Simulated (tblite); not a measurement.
**C$_{6}$H$_{8}$FP: geometry relaxation**

- system: C$_{6}$H$_{8}$FP
- method: GFN2-xTB geometry optimisation, gas phase (tblite 0.8.0)

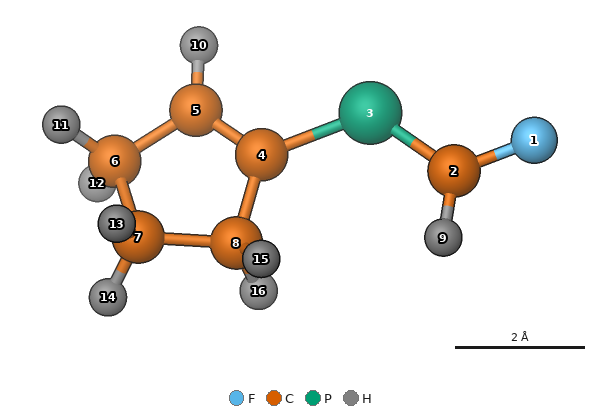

Figure 1. The starting structure (ball-and-stick view, seen at a tilt; atoms are numbered from 1 in the order of the input).

## Results in brief

- outcome: converged
- total energy: −656.2868 eV
- hardware: 1 CPU thread, shared host
- peak memory: 0.18 GiB

## Input
```
{"job": {"xc": "GFN2-xTB", "basis": "xTB", "kind": "relax"}, "charge": 0, "multiplicity": 1}
F     -2.057500    -3.239700     1.701900
C     -1.171100    -2.387100     1.177300
P     -1.218500    -0.718700     1.487300
C     -0.012600     0.435700     0.778700
C     -0.031800     1.740800     1.029800
C      1.095800     2.436400     0.338000
C      1.616900     1.377800    -0.633300
C      1.136400     0.034500    -0.081900
H     -0.361400    -2.806200     0.554500
H     -0.753400     2.258800     1.648700
H      0.764500     3.329100    -0.196300
H      1.862100     2.720100     1.071300
H      1.184100     1.547800    -1.616400
H      2.709700     1.406400    -0.738500
H      0.827800    -0.623100    -0.903500
H      1.910400    -0.462000     0.513000
```

The first line tells a small driver script what to run in tblite; the rest is the geometry in Å.

Run as:
```bash
OMP_NUM_THREADS=1 python <driver script> task.json out
```

## Log
```
step      E/eV     max force
  0    -655.71388    2.424
  1    -655.87050    1.562
  2    -656.01377    1.121
  3    -656.07258    0.608
  4    -656.09743    0.494
  5    -656.11635    0.451
  6    -656.13049    0.450
  7    -656.14684    0.421
  8    -656.16411    0.407
  9    -656.17876    0.313
 10    -656.18863    0.245
 11    -656.19543    0.212
 12    -656.20069    0.240
 13    -656.20596    0.246
 14    -656.21237    0.228
 15    -656.22023    0.287
 16    -656.22821    0.255
 17    -656.23443    0.240
 18    -656.23892    0.216
 19    -656.24289    0.173
 20    -656.24702    0.196
 21    -656.25107    0.191
 22    -656.25545    0.162
 23    -656.26085    0.192
 24    -656.26714    0.207
 25    -656.27271    0.177
 26    -656.27631    0.148
 27    -656.27852    0.129
 28    -656.28040    0.104
 29    -656.28195    0.087
 30    -656.28277    0.060
 31    -656.28310    0.048
 32    -656.28329    0.037
 33    -656.28346    0.029
 34    -656.28359    0.033
 35    -656.28366    0.017
 36    -656.28371    0.014
 37    -656.28376    0.017
 38    -656.28380    0.022
 39    -656.28385    0.023
 40    -656.28392    0.020
 41    -656.28402    0.024
 42    -656.28414    0.030
 43    -656.28429    0.031
 44    -656.28448    0.031
 45    -656.28471    0.034
 46    -656.28499    0.041
 47    -656.28527    0.042
 48    -656.28553    0.040
 49    -656.28575    0.042
 50    -656.28595    0.036
 51    -656.28611    0.031
 52    -656.28622    0.025
 53    -656.28630    0.027
 54    -656.28639    0.030
 55    -656.28647    0.024
 56    -656.28653    0.017
 57    -656.28657    0.015
 58    -656.28661    0.015
 59    -656.28665    0.014
 60    -656.28668    0.011
 61    -656.28669    0.008
 62    -656.28670    0.008
 63    -656.28672    0.009
 64    -656.28673    0.010
 65    -656.28674    0.009
 66    -656.28674    0.005
 67    -656.28675    0.004
 68    -656.28675    0.005
 69    -656.28676    0.005
 70    -656.28676    0.004
 71    -656.28676    0.004
 72    -656.28676    0.004
 73    -656.28677    0.003
 74    -656.28677    0.002
```

## Trajectory as extended XYZ (Å, eV, eV/Å), 7 of the 12 frames kept, from step=0 to step=74
```
16
Properties=species:S:1:pos:R:3:forces:R:3 step=0 energy=-655.71388
F    -2.0575   -3.2397    1.7019    0.3050   0.3020  -0.1840
C    -1.1711   -2.3871    1.1773    1.7180   1.1490  -0.9740
P    -1.2185   -0.7187    1.4873   -1.9520   0.2540   1.4150
C    -0.0126    0.4357    0.7787    0.1200  -1.4600  -0.1310
C    -0.0318    1.7408    1.0298   -0.2790   0.2030   0.1710
C     1.0958    2.4364    0.3380   -0.0280   0.1490   0.1050
C     1.6169    1.3778   -0.6333    0.7000   0.0190  -0.1990
C     1.1364    0.0345   -0.0819    0.2320  -0.0430  -0.5590
H    -0.3614   -2.8062    0.5545   -0.6140  -0.4710   0.3180
H    -0.7534    2.2588    1.6487    0.1660  -0.1170  -0.1250
H     0.7645    3.3291   -0.1963    0.0470   0.0580   0.1780
H     1.8621    2.7201    1.0713   -0.1360   0.0630  -0.0950
H     1.1841    1.5478   -1.6164   -0.0340  -0.0120  -0.0940
H     2.7097    1.4064   -0.7385   -0.2510   0.0430   0.0080
H     0.8278   -0.6231   -0.9035    0.1010  -0.0970   0.2430
H     1.9104   -0.4620    0.5130   -0.0960  -0.0390  -0.0760
16
Properties=species:S:1:pos:R:3:forces:R:3 step=13 energy=-656.20596
F    -1.9246   -3.0930    1.6239    0.0910  -0.2110  -0.0870
C    -1.0498   -2.1885    1.1375    0.0410   0.0390  -0.0410
P    -1.3352   -0.6007    1.5832   -0.0320  -0.0020   0.0110
C    -0.0392    0.3609    0.7880   -0.0060   0.0250   0.0270
C    -0.0466    1.6761    1.0273    0.0370   0.1070  -0.0180
C     1.0674    2.3950    0.3477    0.0500  -0.0400  -0.0600
C     1.6089    1.3441   -0.6397    0.0020  -0.1750   0.0440
C     1.1205   -0.0196   -0.1021   -0.1200  -0.0470   0.0940
H    -0.2893   -2.6573    0.5207   -0.0650   0.1230   0.0740
H    -0.7580    2.1882    1.6551    0.0350  -0.0180  -0.0240
H     0.7201    3.3021   -0.1514    0.0850  -0.0220   0.0230
H     1.8239    2.6798    1.0882   -0.0380   0.0270  -0.0860
H     1.1817    1.5155   -1.6306    0.0580   0.0020   0.0760
H     2.6963    1.3741   -0.7177   -0.0890   0.0220  -0.0430
H     0.8322   -0.7125   -0.8970   -0.0020   0.1230   0.0330
H     1.8932   -0.5133    0.4976   -0.0470   0.0470  -0.0220
16
Properties=species:S:1:pos:R:3:forces:R:3 step=26 energy=-656.27631
F    -1.7042   -3.1951    1.4488    0.0390   0.0250   0.0090
C    -0.9711   -2.1208    1.1041   -0.0400   0.0390  -0.0450
P    -1.4088   -0.5886    1.6188    0.0170   0.0450   0.0020
C    -0.1143    0.4050    0.8443    0.0290   0.0100  -0.0170
C    -0.0518    1.7241    1.0515   -0.0510  -0.0050  -0.0760
C     1.0885    2.3701    0.3375   -0.0320   0.0040  -0.0060
C     1.5776    1.2673   -0.6174   -0.0150   0.0510   0.0480
C     1.0188   -0.0494   -0.0460    0.0700   0.0170  -0.0160
H    -0.1415   -2.3920    0.4693    0.0650  -0.0910  -0.0150
H    -0.7323    2.2985    1.6564    0.0000  -0.0430   0.0430
H     0.7788    3.2698   -0.1962    0.0080   0.0120   0.0140
H     1.8537    2.6670    1.0626    0.0160  -0.0470  -0.0630
H     1.1594    1.4405   -1.6120    0.0490  -0.0270   0.0680
H     2.6638    1.2586   -0.6979   -0.0380  -0.0630  -0.0290
H     0.7116   -0.7311   -0.8386   -0.1350   0.0560  -0.0240
H     1.7731   -0.5731    0.5454    0.0180   0.0170   0.1060
16
Properties=species:S:1:pos:R:3:forces:R:3 step=40 energy=-656.28392
F    -1.6801   -3.1919    1.4397    0.0140   0.0090   0.0000
C    -0.9510   -2.1168    1.0860   -0.0080  -0.0030   0.0010
P    -1.4070   -0.5912    1.6094   -0.0110  -0.0130   0.0010
C    -0.1216    0.4180    0.8485   -0.0030   0.0070  -0.0080
C    -0.0601    1.7375    1.0472    0.0060   0.0020  -0.0040
C     1.0884    2.3730    0.3348    0.0110  -0.0100  -0.0130
C     1.5740    1.2628   -0.6118    0.0040  -0.0010  -0.0090
C     1.0048   -0.0461   -0.0392    0.0140   0.0010  -0.0090
H    -0.1106   -2.4046    0.4687   -0.0010   0.0030   0.0200
H    -0.7340    2.3060    1.6647   -0.0010   0.0070   0.0010
H     0.7945    3.2771   -0.2004   -0.0050  -0.0050   0.0130
H     1.8627    2.6554    1.0547   -0.0120  -0.0050   0.0020
H     1.1654    1.4282   -1.6092   -0.0040   0.0150   0.0020
H     2.6589    1.2356   -0.6935    0.0000  -0.0050   0.0100
H     0.6674   -0.7165   -0.8294   -0.0100   0.0080  -0.0110
H     1.7496   -0.5759    0.5604    0.0050  -0.0110   0.0040
16
Properties=species:S:1:pos:R:3:forces:R:3 step=47 energy=-656.28527
F    -1.6635   -3.1962    1.4501   -0.0030   0.0030   0.0200
C    -0.9386   -2.1168    1.1034    0.0160  -0.0020  -0.0170
P    -1.4253   -0.5877    1.5874    0.0000  -0.0090  -0.0180
C    -0.1323    0.4207    0.8355    0.0030  -0.0210   0.0050
C    -0.0657    1.7388    1.0401   -0.0040  -0.0080   0.0080
C     1.0905    2.3691    0.3378    0.0080   0.0150   0.0190
C     1.5759    1.2647   -0.6138    0.0050  -0.0200   0.0160
C     0.9896   -0.0452   -0.0587   -0.0240  -0.0040   0.0020
H    -0.0740   -2.4049    0.5202   -0.0070   0.0160   0.0090
H    -0.7349    2.3084    1.6618   -0.0070   0.0010  -0.0060
H     0.8119    3.2827   -0.1873   -0.0250   0.0100  -0.0160
H     1.8601    2.6355    1.0671    0.0270   0.0130   0.0270
H     1.1823    1.4465   -1.6146    0.0210  -0.0100   0.0130
H     2.6621    1.2307   -0.6727   -0.0040  -0.0150  -0.0390
H     0.6346   -0.6989   -0.8563    0.0180   0.0100  -0.0060
H     1.7285   -0.5966    0.5306   -0.0220   0.0200  -0.0180
16
Properties=species:S:1:pos:R:3:forces:R:3 step=60 energy=-656.28668
F    -1.6423   -3.1985    1.4764    0.0040   0.0030   0.0050
C    -0.9254   -2.1166    1.1202   -0.0050  -0.0010  -0.0050
P    -1.4519   -0.5843    1.5485   -0.0070  -0.0040   0.0010
C    -0.1464    0.4221    0.8173   -0.0080   0.0080   0.0000
C    -0.0677    1.7369    1.0381    0.0020   0.0040   0.0020
C     1.0980    2.3666    0.3492   -0.0030  -0.0010   0.0000
C     1.5801    1.2658   -0.6106    0.0000   0.0080   0.0010
C     0.9713   -0.0435   -0.0803    0.0010  -0.0010  -0.0010
H    -0.0389   -2.4024    0.5709    0.0020   0.0000   0.0000
H    -0.7386    2.3056    1.6589    0.0050   0.0010   0.0040
H     0.8208    3.2836   -0.1729    0.0030  -0.0050   0.0030
H     1.8660    2.6278    1.0837   -0.0060  -0.0070  -0.0040
H     1.1994    1.4651   -1.6126    0.0040  -0.0010  -0.0020
H     2.6657    1.2148   -0.6653    0.0020   0.0050  -0.0040
H     0.6107   -0.6775   -0.8907    0.0000  -0.0070  -0.0060
H     1.7005   -0.6148    0.4997    0.0070  -0.0010   0.0070
16
Properties=species:S:1:pos:R:3:forces:R:3 step=74 energy=-656.28677
F    -1.6388   -3.1989    1.4814    0.0000   0.0010   0.0000
C    -0.9255   -2.1164    1.1204   -0.0010   0.0010  -0.0020
P    -1.4562   -0.5840    1.5433    0.0010  -0.0010   0.0000
C    -0.1498    0.4229    0.8135    0.0010  -0.0020   0.0000
C    -0.0681    1.7367    1.0379   -0.0020   0.0000  -0.0010
C     1.0982    2.3657    0.3498    0.0010  -0.0010   0.0000
C     1.5797    1.2663   -0.6115    0.0000  -0.0010   0.0000
C     0.9701   -0.0432   -0.0820    0.0010   0.0010   0.0000
H    -0.0377   -2.4017    0.5727    0.0000   0.0010   0.0020
H    -0.7358    2.3056    1.6619   -0.0020   0.0010  -0.0010
H     0.8223    3.2839   -0.1705    0.0020   0.0000   0.0010
H     1.8661    2.6239    1.0850    0.0020   0.0000   0.0000
H     1.2000    1.4662   -1.6138   -0.0020   0.0010   0.0010
H     2.6654    1.2153   -0.6662   -0.0010   0.0010  -0.0010
H     0.6128   -0.6790   -0.8928    0.0010   0.0000   0.0020
H     1.6985   -0.6124    0.5016   -0.0010   0.0000  -0.0010
```

Cost: the GFN2-xTB geometry optimisation behind this (16 atoms in its input) took 0.4 s (wall time) on one thread of Arm Neoverse V2. The machine was shared with other jobs.
